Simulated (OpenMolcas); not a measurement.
# MgH (SMILES [MgH]): a chain of runs

Aim: a single-point energy (ROHF/pcseg-0), then the energy (CASSCF(5,5)/pcseg-0) of MgH. 

The results are computed with OpenMolcas 26.06.

**1. The molecule**

MgH: 2 atoms, total charge 0, spin state doublet. SMILES: `[MgH]`. The Mg1–H2 distance was set to 3.690 Å, away from the relaxed value.

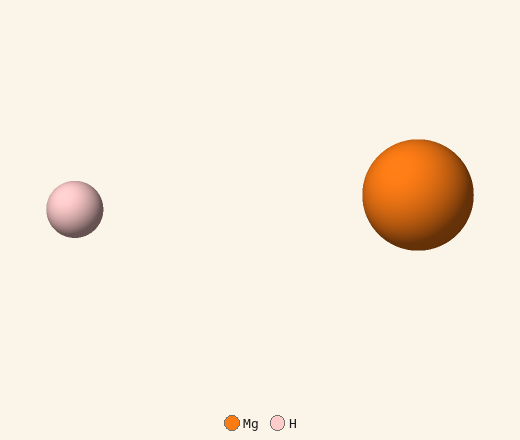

The structure, seen from a chosen angle (magnesium orange, hydrogen pink).

**2. The energy at ROHF/pcseg-0 (run 1)**

The input, step1.inp:

```
&GATEWAY
  BasLib=$CurrDir
  Coord
  2
  angstrom
  Mg      -2.358278       0.774273      -1.224814
  H        0.786090      -0.258090       0.408270
  Basis=pcseg-0
  Group=NoSym

&SEWARD

&SCF
  UHF
  Spin=2
  PrOrbitals=1 1

&RASSCF
  FileOrb=$Project.UnaOrb
  Spin=2
  Nactel=1 0 0
  Inactive=6
  Ras2=1
  OutOrbitals=Canonical
  OrbListing=Nothing
```

The basis set pcseg-0 is read from a file made from the Basis Set Exchange's data (not shown).

Launch:

```
$ export MOLCAS_MEM=1860
$ pymolcas step1.inp > step1.log
```

Log:

```text
--- Start Module: gateway ---
[...]
--- Stop Module: gateway /rc=_RC_ALL_IS_WELL_ ---
[...]
      Basis functions           12
[...]
--- Start Module: scf ---
[...]
       Convergence after  12 Iterations
[...]
::    Total SCF energy                               -199.8367734510
[...]
      Total spin, S                                     0.5007745354
[...]
--- Stop Module: scf /rc=_RC_ALL_IS_WELL_ ---
--- Start Module: rasscf ---
[...]
      Number of active orbitals                  1
[...]
      Spin quantum number                      0.5
[...]
      Active orbitals                            1
[...]
      Number of CSFs                             1
[...]
      Number of root(s) required                 1
[...]
      Convergence after  7 iterations
[...]
      printout of CI-coefficients larger than  0.05 for root  1
      energy=    -199.836646
      conf/sym  1     Coeff  Weight
             1  u   1.00000 1.00000
      Natural orbitals and occupation numbers for root  1
      sym 1:   1.000000
      ************************************************************************************************************************
      *                                                    Final results                                                     *
[...]
::    RASSCF root number  1 Total energy:   -199.83664635
[...]
      Total electronic charge=   13.000000
      Total            charge=   -0.000000
[...]
      Dipole Moment (debye):
      Origin of the operator (angstrom)=   -2.2315    0.7326   -1.1590
                   X=  4.4228E-02               Y= -1.4521E-02               Z=  2.2971E-02           Total=  5.1910E-02
      Quadrupole Moment (debye*angstrom):
[...]
--- Stop Module: rasscf /rc=_RC_ALL_IS_WELL_ ---
[...]
```

Wall time 3.6 s (1 thread of Arm Neoverse N1, shared host); peak memory 0.37 GiB.

**3. The energy at CASSCF(5,5)/pcseg-0 (run 2)**

The input, step2.inp:

```
>>> EXPORT MOLCAS_PRINT=2

&GATEWAY
  BasLib=$CurrDir
  Coord
  2
  angstrom
  Mg      -2.358278       0.774273      -1.224814
  H        0.786090      -0.258090       0.408270
  Basis=pcseg-0
  Group=NoSym

&SEWARD

&RASSCF
  FileOrb=$CurrDir/step1.RasOrb
  Alter=1
  1 5 10
  Spin=2
  Nactel=5 0 0
  Inactive=4
  Ras2=5
  OrbListing=Nothing
  OrbAppear=Compact
```

The basis set pcseg-0 is read from a file made from the Basis Set Exchange's data (not shown).

Launch:

```
$ export MOLCAS_MEM=1860
$ pymolcas step2.inp > step2.log
```

Log:

```text
--- Start Module: gateway ---

                                              &GATEWAY

                       available to each process: 1.9 GB of memory, 1 thread

 Basis Set     1 Label: MG.PCSEG-0
 Basis set is read from library:.
 basistype.tbl is not found

 Basis Set     2 Label: H.PCSEG-0
 Basis set is read from library:.
 basistype.tbl is not found

++    Symmetry information:
      ---------------------

                    Character Table for C1

                             E
                    a        1  x, y, xy, Rz, z, xz, Ry, yz, Rx, I
--

++    Basis set information:
      ----------------------

      Basis set label: MG.PCSEG-0.........

      Electronic valence basis set:
      ------------------
      Associated Effective Charge  12.000000 au
      Associated Actual Charge     12.000000 au
      Nuclear Model: Point charge

      Shell  nPrim  nBasis  Cartesian Spherical Contaminant
         s       9       4        X
         p       5       2        X

      Basis set label: H.PCSEG-0.........

      Electronic valence basis set:
      ------------------
      Associated Effective Charge   1.000000 au
      Associated Actual Charge      1.000000 au
      Nuclear Model: Point charge

      Shell  nPrim  nBasis  Cartesian Spherical Contaminant
         s       3       2        X
--

[... 61 lines left out ...]
      Nuclear repulsion energy =    1.72066856
[... 76 lines left out ...]
 ###    WARNING: Large orbital rotation.                                     ###
[... 3 lines left out ...]
 ###    WARNING: Large orbital rotation.                                     ###
[... 3 lines left out ...]
 ###    WARNING: Large orbital rotation.                                     ###
[... 3 lines left out ...]
 ###    WARNING: Large orbital rotation.                                     ###
[... 4 lines left out ...]
 ###    WARNING: Large orbital rotation.                                     ###
[... 3 lines left out ...]
 ###    WARNING: Large orbital rotation.                                     ###
[... 6 lines left out ...]
 ###    ERROR: Rasscf energy diverges.                                       ###
[... 15 lines left out ...]
      Note: transformation to natural orbitals
      has been made, which may change the order of the CSFs.

      printout of CI-coefficients larger than  0.05 for root  1
      energy=    -187.015783
      conf/sym  11111     Coeff  Weight
             1  22u00  -0.38798 0.15053
             2  2u200  -0.06959 0.00484
             4  220u0   0.52296 0.27349
[... 24 lines of this table left out ...]
            69  u0u2d  -0.05755 0.00331

      Natural orbitals and occupation numbers for root  1
      sym 1:   2.000000   1.999983   0.000010   1.000000   0.000007

      ************************************************************************************************************************
      *                                                    Final results                                                     *
      ************************************************************************************************************************

      Average orbitals are written to the RASORB file
 ###############################################################################
 ###    Location: get_dArray                                                 ###
 ###    Data not defined: Last energies                                      ###
 ###############################################################################

--- Stop Module: rasscf /rc=-6 ---

.########################.
.# Non-zero return code #.
.########################.

    Timing: Wall=1.86 User=1.42 System=0.43
```

Run time: 2.2 s. Hardware: 1 thread of Arm Neoverse N1, shared host; peak memory 0.37 GiB.

The job broke off with an error.

**4. Summary of results**

```
                          quantity                value
 run 1, ROHF/pcseg-0: total energy        -199.83665 Eh
run 1, ROHF/pcseg-0: dipole moment               0.05 D
        run 2, CASSCF(5,5)/pcseg-0  no result (crashed)
```

1 of the 2 runs did not end normally.
